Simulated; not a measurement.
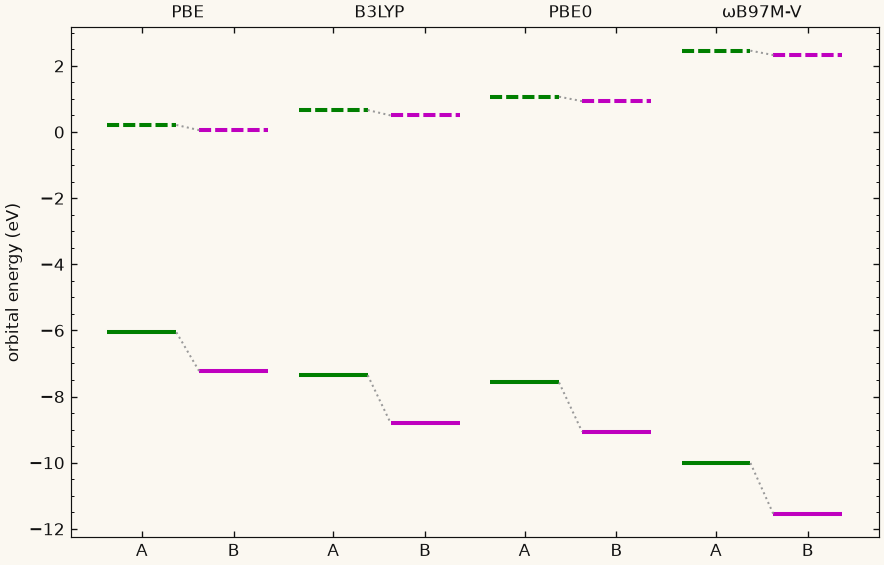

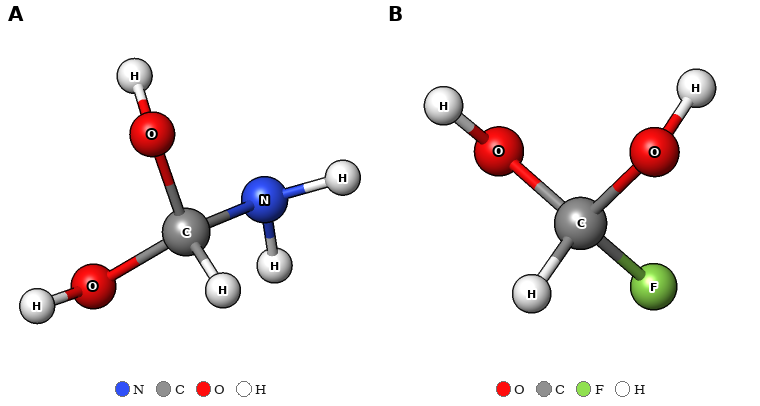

One change: A, CH₅NO₂ (SMILES NC(O)O), becomes B, CH₃FO₂ (SMILES OC(O)F). NH₂ on C is replaced by F. HOMO (solid) and LUMO (dashed) computed in def2-TZVPP at PBE0-D4/def2-TZVP geometries, both minima by their frequencies, gas phase. Empty levels above zero depend strongly on the basis.

What does the change do to HOMO and LUMO?

PBE: the HOMO falls by 1.18 eV, the LUMO falls by 0.16 eV, and the separation goes from 6.27 to 7.30 eV. B3LYP: the HOMO falls by 1.45 eV, the LUMO falls by 0.16 eV, and the separation goes from 8.02 to 9.31 eV. PBE0: the HOMO falls by 1.48 eV, the LUMO falls by 0.13 eV, and the separation goes from 8.64 to 9.99 eV. ωB97M-V: the HOMO falls by 1.54 eV, the LUMO falls by 0.13 eV, and the separation goes from 12.47 to 13.88 eV.

Do the functionals agree on the effect?

They agree on the direction for both levels; the HOMO shift lies between −1.54 and −1.18 eV and the LUMO shift between −0.16 and −0.13 eV, while the separations themselves differ by up to 6.6 eV between functionals.
